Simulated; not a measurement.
## GaN$_{2}$H$_{5}$O: molecular dynamics (part 1 of 3)

GaN$_{2}$H$_{5}$O, computed with RKS PBE0/def2-SVP.

It belongs to a series of runs on one base structure; here: dynamics from the last frame of an earlier run. Figures and captions count atoms from 1; the log counts them from 0 in places.

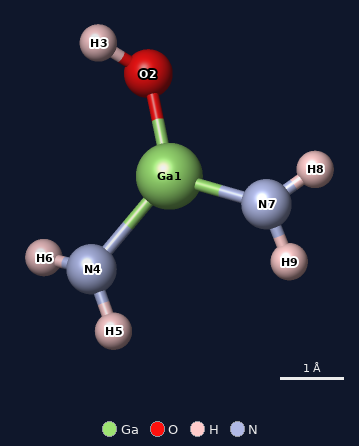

Figure 1. The structure as given in the input (ball-and-stick view, seen at a tilt; atoms are numbered from 1 in the order of the input). Sticks mark near contacts.

### Input file
```yaml
crystal:
  periodic: [false, false, false]
  atoms:
    - { symbol: Ga, position_ang: [-0.115319, -0.261633, -0.199685] }
    - { symbol: O, position_ang: [0.245484, -0.070089, 1.527754] }
    - { symbol: H, position_ang: [0.993715, 0.470531, 1.849514] }
    - { symbol: "N", position_ang: [1.170322, -0.754634, -1.574996] }
    - { symbol: H, position_ang: [0.839835, -1.135491, -2.504325] }
    - { symbol: H, position_ang: [1.992128, -1.067678, -1.206704] }
    - { symbol: "N", position_ang: [-1.748023, 0.069847, -0.886876] }
    - { symbol: H, position_ang: [-2.523817, 0.094299, -0.311039] }
    - { symbol: H, position_ang: [-2.073067, -0.428254, -1.684683] }
basis:
  gaussian: { orbitals: def2-SVP }
hamiltonian:
  xc: pbe0
md:
  timestep: 0.5
  n_steps: 250
  ensemble: nvt_nose_hoover
  temperature: 700.0
  initial_velocities: maxwell_boltzmann
  seed: 236528
  nose_hoover: { tau: 300.0, chain_length: 1 }
```

Launched with:
```bash
dft run input.yaml --threads 2 --pin off --max-ram 3072MiB --backend cpu --events-out ev --progress --plain --runs-dir out
```

### What the program printed
```
Engine: dft, aarch64-unknown-linux-gnu
Functional definition: PBE0
  parameter a = 0.25
  parameter kappa = 0.804
  parameter beta = 0.06672455060314922
  exchange = (1 - a)*pbe_x(kappa = kappa, mu = beta*pi^2/3) + a*exact_x
  correlation = pbe_c(beta = beta)
1064 factors; integrals over basis functions are off by at most 3.3e-4 eV
mean field evaluation 1: about -57449.7587 eV, gradient 8.9e1 eV
mean field evaluation 2: about -57429.9654 eV, gradient 1.3e2 eV
mean field evaluation 4: about -57464.4877 eV, gradient 5.6e0 eV
mean field evaluation 8: about -57464.5584 eV, gradient 4.5e-2 eV
mean field -57464.55841313 eV, -2111.7835708059 hartree, gradient 2.3e-5 eV, S^2 0.000000; 0 other end points of the search recorded, 0 dependent functions left out
the calculation of the forces begins
reference -57464.55844259 eV, -2111.7835718886 hartree; 29, 29 occupied and 70, 70 virtual orbitals, 1064 factors
md step     0: t =     0.00 fs  T =   700.0 K  F+E_penalty+E_count = -57464.55841313 eV  E_kin = 0.633374 eV  conserved = -57463.92503914 eV  (26 SCF iters)
these checks for a lower state are left out or cut short: starts, cluster_reference, orbital_swaps, neighbouring_geometries, increment
1064 factors; integrals over basis functions are off by at most 3.5e-4 eV
mean field evaluation 16: about -57464.5513 eV, gradient 1.7e0 eV
mean field -57464.57827362 eV, -2111.7843006655 hartree, gradient 7.0e-6 eV, S^2 0.000000; 0 other end points of the search recorded, 0 dependent functions left out
the calculation of the forces begins
reference -57464.57830302 eV, -2111.7843017459 hartree; 29, 29 occupied and 70, 70 virtual orbitals, 1064 factors
md step     1: t =     0.50 fs  T =   721.1 K  F+E_penalty+E_count = -57464.57827362 eV  E_kin = 0.652453 eV  conserved = -57463.92582061 eV  (30 SCF iters)
[... from here on the SCF iterations and repeated set-up lines of each step are left out, up to the last step ...]
md step     2: t =     1.00 fs  T =   777.3 K  F+E_penalty+E_count = -57464.63132098 eV  E_kin = 0.703294 eV  conserved = -57463.92802696 eV  (30 SCF iters)
md step     3: t =     1.50 fs  T =   833.9 K  F+E_penalty+E_count = -57464.68463113 eV  E_kin = 0.754529 eV  conserved = -57463.93010149 eV  (30 SCF iters)
md step     4: t =     2.00 fs  T =   857.9 K  F+E_penalty+E_count = -57464.70692489 eV  E_kin = 0.776234 eV  conserved = -57463.93068836 eV  (30 SCF iters)
md step     5: t =     2.50 fs  T =   838.4 K  F+E_penalty+E_count = -57464.68840257 eV  E_kin = 0.758592 eV  conserved = -57463.92980572 eV  (27 SCF iters)
md step     6: t =     3.00 fs  T =   788.2 K  F+E_penalty+E_count = -57464.64147275 eV  E_kin = 0.713144 eV  conserved = -57463.92832120 eV  (27 SCF iters)
md step     7: t =     3.50 fs  T =   731.2 K  F+E_penalty+E_count = -57464.58855563 eV  E_kin = 0.661572 eV  conserved = -57463.92697252 eV  (27 SCF iters)
md step     8: t =     4.00 fs  T =   690.1 K  F+E_penalty+E_count = -57464.55055487 eV  E_kin = 0.624397 eV  conserved = -57463.92614373 eV  (27 SCF iters)
md step     9: t =     4.50 fs  T =   679.0 K  F+E_penalty+E_count = -57464.54034680 eV  E_kin = 0.614337 eV  conserved = -57463.92599198 eV  (27 SCF iters)
md step    10: t =     5.00 fs  T =   700.4 K  F+E_penalty+E_count = -57464.56016675 eV  E_kin = 0.633706 eV  conserved = -57463.92644034 eV  (27 SCF iters)
md step    11: t =     5.50 fs  T =   746.5 K  F+E_penalty+E_count = -57464.60270301 eV  E_kin = 0.675437 eV  conserved = -57463.92724248 eV  (27 SCF iters)
md step    12: t =     6.00 fs  T =   803.1 K  F+E_penalty+E_count = -57464.65482165 eV  E_kin = 0.726633 eV  conserved = -57463.92816116 eV  (28 SCF iters)
md step    13: t =     6.50 fs  T =   853.7 K  F+E_penalty+E_count = -57464.70144968 eV  E_kin = 0.772403 eV  conserved = -57463.92901476 eV  (28 SCF iters)
md step    14: t =     7.00 fs  T =   883.3 K  F+E_penalty+E_count = -57464.72882151 eV  E_kin = 0.799207 eV  conserved = -57463.92957681 eV  (27 SCF iters)
md step    15: t =     7.50 fs  T =   882.6 K  F+E_penalty+E_count = -57464.72822552 eV  E_kin = 0.798618 eV  conserved = -57463.92956262 eV  (30 SCF iters)
md step    16: t =     8.00 fs  T =   852.4 K  F+E_penalty+E_count = -57464.70019364 eV  E_kin = 0.771302 eV  conserved = -57463.92883849 eV  (30 SCF iters)
md step    17: t =     8.50 fs  T =   805.0 K  F+E_penalty+E_count = -57464.65613458 eV  E_kin = 0.728411 eV  conserved = -57463.92766186 eV  (30 SCF iters)
md step    18: t =     9.00 fs  T =   759.8 K  F+E_penalty+E_count = -57464.61420451 eV  E_kin = 0.687521 eV  conserved = -57463.92661372 eV  (27 SCF iters)
md step    19: t =     9.50 fs  T =   734.2 K  F+E_penalty+E_count = -57464.59057335 eV  E_kin = 0.664274 eV  conserved = -57463.92622040 eV  (30 SCF iters)
md step    20: t =    10.00 fs  T =   734.7 K  F+E_penalty+E_count = -57464.59149218 eV  E_kin = 0.664765 eV  conserved = -57463.92663958 eV  (30 SCF iters)
md step    21: t =    10.50 fs  T =   754.9 K  F+E_penalty+E_count = -57464.61080149 eV  E_kin = 0.683091 eV  conserved = -57463.92761391 eV  (30 SCF iters)
md step    22: t =    11.00 fs  T =   779.0 K  F+E_penalty+E_count = -57464.63365443 eV  E_kin = 0.704894 eV  conserved = -57463.92865520 eV  (27 SCF iters)
md step    23: t =    11.50 fs  T =   789.7 K  F+E_penalty+E_count = -57464.64387809 eV  E_kin = 0.714491 eV  conserved = -57463.92927094 eV  (27 SCF iters)
md step    24: t =    12.00 fs  T =   776.3 K  F+E_penalty+E_count = -57464.63166772 eV  E_kin = 0.702437 eV  conserved = -57463.92910473 eV  (26 SCF iters)
md step    25: t =    12.50 fs  T =   741.4 K  F+E_penalty+E_count = -57464.59909076 eV  E_kin = 0.670814 eV  conserved = -57463.92813991 eV  (30 SCF iters)
md step    26: t =    13.00 fs  T =   699.9 K  F+E_penalty+E_count = -57464.56025841 eV  E_kin = 0.633270 eV  conserved = -57463.92684067 eV  (28 SCF iters)
md step    27: t =    13.50 fs  T =   672.4 K  F+E_penalty+E_count = -57464.53441506 eV  E_kin = 0.608367 eV  conserved = -57463.92589042 eV  (28 SCF iters)
md step    28: t =    14.00 fs  T =   674.1 K  F+E_penalty+E_count = -57464.53581238 eV  E_kin = 0.609937 eV  conserved = -57463.92570810 eV  (28 SCF iters)
md step    29: t =    14.50 fs  T =   708.2 K  F+E_penalty+E_count = -57464.56727091 eV  E_kin = 0.640838 eV  conserved = -57463.92625601 eV  (27 SCF iters)
md step    30: t =    15.00 fs  T =   765.9 K  F+E_penalty+E_count = -57464.62039055 eV  E_kin = 0.692962 eV  conserved = -57463.92724110 eV  (27 SCF iters)
md step    31: t =    15.50 fs  T =   830.4 K  F+E_penalty+E_count = -57464.67987273 eV  E_kin = 0.751324 eV  conserved = -57463.92834951 eV  (27 SCF iters)
md step    32: t =    16.00 fs  T =   883.1 K  F+E_penalty+E_count = -57464.72857833 eV  E_kin = 0.799073 eV  conserved = -57463.92929282 eV  (27 SCF iters)
md step    33: t =    16.50 fs  T =   908.8 K  F+E_penalty+E_count = -57464.75234179 eV  E_kin = 0.822330 eV  conserved = -57463.92978465 eV  (27 SCF iters)
md step    34: t =    17.00 fs  T =   900.3 K  F+E_penalty+E_count = -57464.74451310 eV  E_kin = 0.814636 eV  conserved = -57463.92963275 eV  (30 SCF iters)
md step    35: t =    17.50 fs  T =   861.7 K  F+E_penalty+E_count = -57464.70879917 eV  E_kin = 0.779666 eV  conserved = -57463.92887131 eV  (30 SCF iters)
md step    36: t =    18.00 fs  T =   807.5 K  F+E_penalty+E_count = -57464.65861306 eV  E_kin = 0.730613 eV  conserved = -57463.92772098 eV  (30 SCF iters)
md step    37: t =    18.50 fs  T =   758.8 K  F+E_penalty+E_count = -57464.61338014 eV  E_kin = 0.686579 eV  conserved = -57463.92650546 eV  (30 SCF iters)
md step    38: t =    19.00 fs  T =   736.7 K  F+E_penalty+E_count = -57464.59270699 eV  E_kin = 0.666585 eV  conserved = -57463.92580989 eV  (27 SCF iters)
md step    39: t =    19.50 fs  T =   751.7 K  F+E_penalty+E_count = -57464.60687140 eV  E_kin = 0.680164 eV  conserved = -57463.92637849 eV  (30 SCF iters)
md step    40: t =    20.00 fs  T =   793.2 K  F+E_penalty+E_count = -57464.64627514 eV  E_kin = 0.717662 eV  conserved = -57463.92826682 eV  (30 SCF iters)
md step    41: t =    20.50 fs  T =   829.9 K  F+E_penalty+E_count = -57464.68158890 eV  E_kin = 0.750877 eV  conserved = -57463.93034579 eV  (27 SCF iters)
md step    42: t =    21.00 fs  T =   828.0 K  F+E_penalty+E_count = -57464.68074525 eV  E_kin = 0.749213 eV  conserved = -57463.93114614 eV  (27 SCF iters)
md step    43: t =    21.50 fs  T =   774.0 K  F+E_penalty+E_count = -57464.63081567 eV  E_kin = 0.700344 eV  conserved = -57463.93006520 eV  (27 SCF iters)
md step    44: t =    22.00 fs  T =   684.3 K  F+E_penalty+E_count = -57464.54730674 eV  E_kin = 0.619145 eV  conserved = -57463.92773677 eV  (30 SCF iters)
md step    45: t =    22.50 fs  T =   595.6 K  F+E_penalty+E_count = -57464.46491516 eV  E_kin = 0.538956 eV  conserved = -57463.92551770 eV  (30 SCF iters)
md step    46: t =    23.00 fs  T =   544.0 K  F+E_penalty+E_count = -57464.41720873 eV  E_kin = 0.492194 eV  conserved = -57463.92455926 eV  (31 SCF iters)
md step    47: t =    23.50 fs  T =   545.5 K  F+E_penalty+E_count = -57464.41914043 eV  E_kin = 0.493566 eV  conserved = -57463.92510527 eV  (31 SCF iters)
md step    48: t =    24.00 fs  T =   592.1 K  F+E_penalty+E_count = -57464.46280826 eV  E_kin = 0.535742 eV  conserved = -57463.92658411 eV  (29 SCF iters)
md step    49: t =    24.50 fs  T =   659.5 K  F+E_penalty+E_count = -57464.52550275 eV  E_kin = 0.596761 eV  conserved = -57463.92824597 eV  (29 SCF iters)
md step    50: t =    25.00 fs  T =   719.6 K  F+E_penalty+E_count = -57464.58120320 eV  E_kin = 0.651128 eV  conserved = -57463.92956472 eV  (30 SCF iters)
md step    51: t =    25.50 fs  T =   750.0 K  F+E_penalty+E_count = -57464.60932897 eV  E_kin = 0.678595 eV  conserved = -57463.93020730 eV  (30 SCF iters)
md step    52: t =    26.00 fs  T =   740.4 K  F+E_penalty+E_count = -57464.60042089 eV  E_kin = 0.669921 eV  conserved = -57463.92995719 eV  (30 SCF iters)
md step    53: t =    26.50 fs  T =   696.3 K  F+E_penalty+E_count = -57464.55943068 eV  E_kin = 0.630040 eV  conserved = -57463.92883103 eV  (30 SCF iters)
md step    54: t =    27.00 fs  T =   638.0 K  F+E_penalty+E_count = -57464.50504004 eV  E_kin = 0.577262 eV  conserved = -57463.92720370 eV  (30 SCF iters)
md step    55: t =    27.50 fs  T =   593.5 K  F+E_penalty+E_count = -57464.46339209 eV  E_kin = 0.537049 eV  conserved = -57463.92575516 eV  (30 SCF iters)
md step    56: t =    28.00 fs  T =   587.1 K  F+E_penalty+E_count = -57464.45712169 eV  E_kin = 0.531229 eV  conserved = -57463.92529218 eV  (30 SCF iters)
md step    57: t =    28.50 fs  T =   625.4 K  F+E_penalty+E_count = -57464.49284505 eV  E_kin = 0.565881 eV  conserved = -57463.92635197 eV  (27 SCF iters)
md step    58: t =    29.00 fs  T =   690.0 K  F+E_penalty+E_count = -57464.55357692 eV  E_kin = 0.624358 eV  conserved = -57463.92859312 eV  (30 SCF iters)
md step    59: t =    29.50 fs  T =   743.9 K  F+E_penalty+E_count = -57464.60446991 eV  E_kin = 0.673072 eV  conserved = -57463.93075815 eV  (30 SCF iters)
md step    60: t =    30.00 fs  T =   751.0 K  F+E_penalty+E_count = -57464.61176518 eV  E_kin = 0.679552 eV  conserved = -57463.93155806 eV  (30 SCF iters)
md step    61: t =    30.50 fs  T =   697.5 K  F+E_penalty+E_count = -57464.56229758 eV  E_kin = 0.631094 eV  conserved = -57463.93053342 eV  (30 SCF iters)
md step    62: t =    31.00 fs  T =   599.0 K  F+E_penalty+E_count = -57464.47084433 eV  E_kin = 0.541968 eV  conserved = -57463.92819355 eV  (30 SCF iters)
md step    63: t =    31.50 fs  T =   493.1 K  F+E_penalty+E_count = -57464.37258131 eV  E_kin = 0.446206 eV  conserved = -57463.92568179 eV  (30 SCF iters)
md step    64: t =    32.00 fs  T =   420.7 K  F+E_penalty+E_count = -57464.30561289 eV  E_kin = 0.380701 eV  conserved = -57463.92421020 eV  (30 SCF iters)
md step    65: t =    32.50 fs  T =   406.1 K  F+E_penalty+E_count = -57464.29254017 eV  E_kin = 0.367457 eV  conserved = -57463.92437419 eV  (30 SCF iters)
md step    66: t =    33.00 fs  T =   447.3 K  F+E_penalty+E_count = -57464.33125324 eV  E_kin = 0.404682 eV  conserved = -57463.92585601 eV  (30 SCF iters)
md step    67: t =    33.50 fs  T =   520.2 K  F+E_penalty+E_count = -57464.39926861 eV  E_kin = 0.470727 eV  conserved = -57463.92782116 eV  (29 SCF iters)
md step    68: t =    34.00 fs  T =   592.4 K  F+E_penalty+E_count = -57464.46623988 eV  E_kin = 0.536031 eV  conserved = -57463.92948229 eV  (30 SCF iters)
md step    69: t =    34.50 fs  T =   636.0 K  F+E_penalty+E_count = -57464.50650930 eV  E_kin = 0.575488 eV  conserved = -57463.93028827 eV  (30 SCF iters)
md step    70: t =    35.00 fs  T =   638.3 K  F+E_penalty+E_count = -57464.50818127 eV  E_kin = 0.577517 eV  conserved = -57463.92992485 eV  (30 SCF iters)
md step    71: t =    35.50 fs  T =   606.4 K  F+E_penalty+E_count = -57464.47794084 eV  E_kin = 0.548719 eV  conserved = -57463.92847645 eV  (30 SCF iters)
md step    72: t =    36.00 fs  T =   565.7 K  F+E_penalty+E_count = -57464.43920307 eV  E_kin = 0.511852 eV  conserved = -57463.92660079 eV  (31 SCF iters)
md step    73: t =    36.50 fs  T =   547.7 K  F+E_penalty+E_count = -57464.42161297 eV  E_kin = 0.495577 eV  conserved = -57463.92528161 eV  (30 SCF iters)
md step    74: t =    37.00 fs  T =   574.6 K  F+E_penalty+E_count = -57464.44591845 eV  E_kin = 0.519936 eV  conserved = -57463.92522430 eV  (30 SCF iters)
md step    75: t =    37.50 fs  T =   647.4 K  F+E_penalty+E_count = -57464.51305425 eV  E_kin = 0.585805 eV  conserved = -57463.92648696 eV  (27 SCF iters)
md step    76: t =    38.00 fs  T =   744.7 K  F+E_penalty+E_count = -57464.60310294 eV  E_kin = 0.673781 eV  conserved = -57463.92855554 eV  (29 SCF iters)
md step    77: t =    38.50 fs  T =   831.2 K  F+E_penalty+E_count = -57464.68343455 eV  E_kin = 0.752096 eV  conserved = -57463.93056849 eV  (29 SCF iters)
md step    78: t =    39.00 fs  T =   873.1 K  F+E_penalty+E_count = -57464.72240238 eV  E_kin = 0.790008 eV  conserved = -57463.93161818 eV  (30 SCF iters)
md step    79: t =    39.50 fs  T =   852.8 K  F+E_penalty+E_count = -57464.70354341 eV  E_kin = 0.771613 eV  conserved = -57463.93114782 eV  (30 SCF iters)
md step    80: t =    40.00 fs  T =   778.2 K  F+E_penalty+E_count = -57464.63415583 eV  E_kin = 0.704128 eV  conserved = -57463.92923799 eV  (30 SCF iters)
md step    81: t =    40.50 fs  T =   681.1 K  F+E_penalty+E_count = -57464.54379026 eV  E_kin = 0.616310 eV  conserved = -57463.92668366 eV  (30 SCF iters)
md step    82: t =    41.00 fs  T =   603.5 K  F+E_penalty+E_count = -57464.47163897 eV  E_kin = 0.546071 eV  conserved = -57463.92476497 eV  (30 SCF iters)
md step    83: t =    41.50 fs  T =   576.5 K  F+E_penalty+E_count = -57464.44695236 eV  E_kin = 0.521620 eV  conserved = -57463.92452453 eV  (30 SCF iters)
md step    84: t =    42.00 fs  T =   604.1 K  F+E_penalty+E_count = -57464.47344878 eV  E_kin = 0.546643 eV  conserved = -57463.92599286 eV  (30 SCF iters)
md step    85: t =    42.50 fs  T =   662.7 K  F+E_penalty+E_count = -57464.52868962 eV  E_kin = 0.599623 eV  conserved = -57463.92824883 eV  (30 SCF iters)
md step    86: t =    43.00 fs  T =   714.8 K  F+E_penalty+E_count = -57464.57774294 eV  E_kin = 0.646746 eV  conserved = -57463.93017460 eV  (30 SCF iters)
md step    87: t =    43.50 fs  T =   728.0 K  F+E_penalty+E_count = -57464.59055868 eV  E_kin = 0.658750 eV  conserved = -57463.93098169 eV  (30 SCF iters)
md step    88: t =    44.00 fs  T =   689.2 K  F+E_penalty+E_count = -57464.55476546 eV  E_kin = 0.623613 eV  conserved = -57463.93031995 eV  (30 SCF iters)
md step    89: t =    44.50 fs  T =   610.0 K  F+E_penalty+E_count = -57464.48117494 eV  E_kin = 0.551923 eV  conserved = -57463.92841509 eV  (30 SCF iters)
md step    90: t =    45.00 fs  T =   522.5 K  F+E_penalty+E_count = -57464.39979864 eV  E_kin = 0.472779 eV  conserved = -57463.92617964 eV  (30 SCF iters)
md step    91: t =    45.50 fs  T =   464.1 K  F+E_penalty+E_count = -57464.34554809 eV  E_kin = 0.419919 eV  conserved = -57463.92478633 eV  (31 SCF iters)
md step    92: t =    46.00 fs  T =   458.3 K  F+E_penalty+E_count = -57464.34035872 eV  E_kin = 0.414638 eV  conserved = -57463.92487631 eV  (30 SCF iters)
md step    93: t =    46.50 fs  T =   503.9 K  F+E_penalty+E_count = -57464.38309126 eV  E_kin = 0.455951 eV  conserved = -57463.92629476 eV  (30 SCF iters)
md step    94: t =    47.00 fs  T =   577.1 K  F+E_penalty+E_count = -57464.45145735 eV  E_kin = 0.522187 eV  conserved = -57463.92842432 eV  (27 SCF iters)
md step    95: t =    47.50 fs  T =   641.6 K  F+E_penalty+E_count = -57464.51181974 eV  E_kin = 0.580546 eV  conserved = -57463.93042848 eV  (27 SCF iters)
md step    96: t =    48.00 fs  T =   663.7 K  F+E_penalty+E_count = -57464.53276137 eV  E_kin = 0.600500 eV  conserved = -57463.93141699 eV  (27 SCF iters)
md step    97: t =    48.50 fs  T =   627.1 K  F+E_penalty+E_count = -57464.49907114 eV  E_kin = 0.567413 eV  conserved = -57463.93081414 eV  (27 SCF iters)
md step    98: t =    49.00 fs  T =   542.5 K  F+E_penalty+E_count = -57464.42043909 eV  E_kin = 0.490857 eV  conserved = -57463.92873937 eV  (30 SCF iters)
md step    99: t =    49.50 fs  T =   444.4 K  F+E_penalty+E_count = -57464.32914019 eV  E_kin = 0.402146 eV  conserved = -57463.92615292 eV  (30 SCF iters)
md step   100: t =    50.00 fs  T =   375.3 K  F+E_penalty+E_count = -57464.26489058 eV  E_kin = 0.339552 eV  conserved = -57463.92449963 eV  (30 SCF iters)
md step   101: t =    50.50 fs  T =   361.9 K  F+E_penalty+E_count = -57464.25299114 eV  E_kin = 0.327428 eV  conserved = -57463.92472625 eV  (30 SCF iters)
md step   102: t =    51.00 fs  T =   401.0 K  F+E_penalty+E_count = -57464.29022020 eV  E_kin = 0.362864 eV  conserved = -57463.92652298 eV  (30 SCF iters)
md step   103: t =    51.50 fs  T =   463.7 K  F+E_penalty+E_count = -57464.34911281 eV  E_kin = 0.419558 eV  conserved = -57463.92872679 eV  (30 SCF iters)
md step   104: t =    52.00 fs  T =   513.0 K  F+E_penalty+E_count = -57464.39522938 eV  E_kin = 0.464134 eV  conserved = -57463.93027413 eV  (30 SCF iters)
md step   105: t =    52.50 fs  T =   522.2 K  F+E_penalty+E_count = -57464.40390122 eV  E_kin = 0.472469 eV  conserved = -57463.93061776 eV  (30 SCF iters)
md step   106: t =    53.00 fs  T =   485.1 K  F+E_penalty+E_count = -57464.36939509 eV  E_kin = 0.438894 eV  conserved = -57463.92969499 eV  (30 SCF iters)
```

The PBE0/def2-SVP dynamics run behind this (9 atoms in its input) took 10 min (wall time) on 2 threads of Arm Neoverse V1, with a peak memory of 0.21 GiB. The host was shared with other jobs. The program was a development build.
